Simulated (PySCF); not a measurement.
**Tl³⁺: atomic calculation**

System: Tl³⁺, configuration 1s2 2s2 2p6 3s2 3p6 3d10 4s2 4p6 4d10 4f14 5s2 5p6 5d10, multiplicity 1.
Method: unrestricted HF, def2-TZVP with ECP60, scalar-relativistic core potential (PySCF).

### Key numbers

```
                                                quantity                                                                 value
                                                 outcome                                                             converged
total energy (valence electrons, under a core potential)                                                   −169.621452 hartree
                                          SCF iterations                                                                     9
                                                hardware  1 thread of Arm Neoverse V1, 23 GiB of memory available, shared host
```

### Notes

To bear in mind: level shift left on, which raises the virtual orbital energies.

### Input
```python
from pyscf import gto, scf, dft, mp, cc
import basis_set_exchange as bse
txt = bse.get_basis("def2-TZVP", elements=["Tl"], fmt="nwchem", header=False)
cut = txt.index("\nECP")
mol = gto.M(atom="Tl 0 0 0", charge=3, spin=0, symmetry="D2h",
            basis=gto.basis.parse(txt[:cut]),
            ecp={"Tl": gto.basis.parse_ecp(txt[cut:])})
mf = scf.UHF(mol)
mf.irrep_nelec = {'Ag': (3, 3), 'B1g': (1, 1), 'B2g': (1, 1), 'B3g': (1, 1), 'B1u': (1, 1), 'B2u': (1, 1), 'B3u': (1, 1)}
mf.kernel()
```

The script is an equivalent of what the driver set up; the driver computed the properties (radii, ⟨L²⟩, response) afterwards. It also set what the script leaves out: max_cycle = 50, level_shift = 0.5, guess = 1e. It held the occupations shell by shell, which the script's counts by irreducible representation don't always enforce.

The run was one of a batch that the task file lists, launched with:
```bash
OMP_NUM_THREADS=1 python <driver script> TASK.json OUT
```

### The program's output (extracts)
```
damping factor = 0
level_shift factor = 0.5
DIIS = <class 'pyscf.scf.diis.CDIIS'>
diis_start_cycle = 1
diis_space = 10
diis_damp = 0
SCF conv_tol = 1e-09
SCF conv_tol_grad = None
number electrons alpha = 9  beta = 9
irrep_nelec {'Ag': (3, 3), 'B1g': (1, 1), 'B2g': (1, 1), 'B3g': (1, 1), 'Au': (0, 0), 'B1u': (1, 1), 'B2u': (1, 1), 'B3u': (1, 1)}
alpha HOMO (B2g) = -1.33280648032404  LUMO (Ag) = -0.398951969260245
  HOMO = -1.33280648032  LUMO = -0.39895196926  gap/eV = 25.41148
cycle= 1 E= -169.587826834093  delta_E= -2.9  |g|= 0.305  |ddm|= 4.38
alpha HOMO (B1g) = -1.82256487567014  LUMO (Ag) = -0.497183655605353
  HOMO = -1.82256487567  LUMO = -0.497183655605  gap/eV = 36.06546
cycle= 2 E= -169.620468072121  delta_E= -0.0326  |g|= 0.0543  |ddm|= 0.236
alpha HOMO (B3g) = -1.89265381647276  LUMO (Ag) = -0.524262951355642
  HOMO = -1.89265381647  LUMO = -0.524262951356  gap/eV = 37.23581
cycle= 3 E= -169.621354836458  delta_E= -0.000887  |g|= 0.0123  |ddm|= 0.0545
alpha HOMO (B1g) = -1.89308532368986  LUMO (Ag) = -0.525228047743352
  HOMO = -1.89308532369  LUMO = -0.525228047743  gap/eV = 37.22129
cycle= 4 E= -169.621443730092  delta_E= -8.89e-05  |g|= 0.00345  |ddm|= 0.0112
alpha HOMO (B2g) = -1.8942540597553  LUMO (Ag) = -0.525839924198852
  HOMO = -1.89425405976  LUMO = -0.525839924199  gap/eV = 37.23645
cycle= 5 E= -169.621451547311  delta_E= -7.82e-06  |g|= 0.000894  |ddm|= 0.0033
alpha HOMO (B3g) = -1.89423368237248  LUMO (Ag) = -0.525834770159757
  HOMO = -1.89423368237  LUMO = -0.52583477016  gap/eV = 37.23603
cycle= 6 E= -169.621452098542  delta_E= -5.51e-07  |g|= 0.00023  |ddm|= 0.000776
alpha HOMO (B3g) = -1.89422933705103  LUMO (Ag) = -0.525833406671531
  HOMO = -1.89422933705  LUMO = -0.525833406672  gap/eV = 37.23595
cycle= 7 E= -169.621452134346  delta_E= -3.58e-08  |g|= 5.8e-05  |ddm|= 0.000194
alpha HOMO (B1g) = -1.89422990241101  LUMO (Ag) = -0.525833650277452
  HOMO = -1.89422990241  LUMO = -0.525833650277  gap/eV = 37.23596
cycle= 8 E= -169.621452136618  delta_E= -2.27e-09  |g|= 1.46e-05  |ddm|= 4.81e-05
alpha HOMO (B3g) = -1.89422991155536  LUMO (Ag) = -0.525833672201002
  HOMO = -1.89422991156  LUMO = -0.525833672201  gap/eV = 37.23596
cycle= 9 E= -169.62145213676  delta_E= -1.42e-10  |g|= 3.67e-06  |ddm|= 1.19e-05
converged SCF energy = -169.62145213676  <S^2> = -1.5987212e-14  2S+1 = 1
```

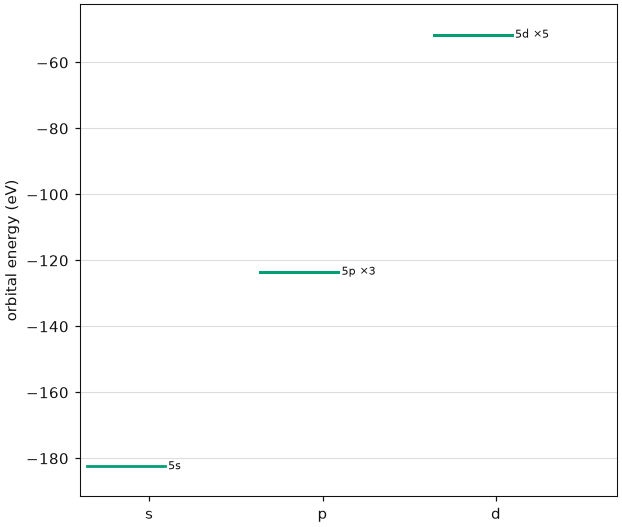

*Orbital energies of the mean field, from the top down to −182.4 eV, by angular momentum; ×n counts the orbitals under one label.*

The highest filled orbital is 5d at −51.5 eV, the lowest empty one s at −14.3 eV.

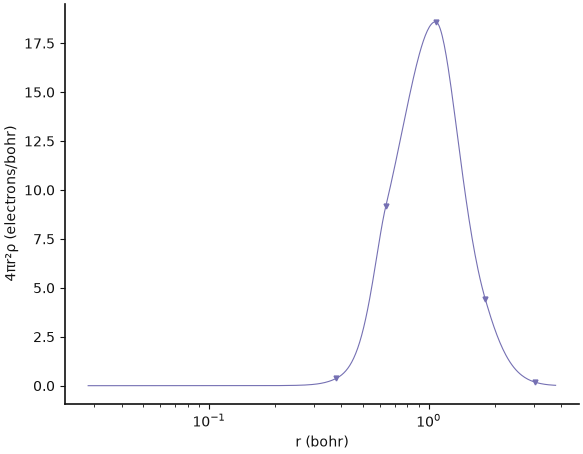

*Spherically averaged radial density 4πr²ρ of the mean field (valence electrons alone, under a core potential); markers are the stored points, which are sparse, and the line is a monotone interpolation between them.*

The largest stored value is 18.6 electrons/bohr at r = 1.1 bohr. Root-mean-square radii of the shells: 5s 0.953, 5p 1.08, 5d 1.44 bohr.

Cost: the PySCF run behind this took 0.26 s of wall time on one thread of Arm Neoverse V1. The machine was shared, so the time is rough. Work shared with other runs, such as the integrals, isn't counted.
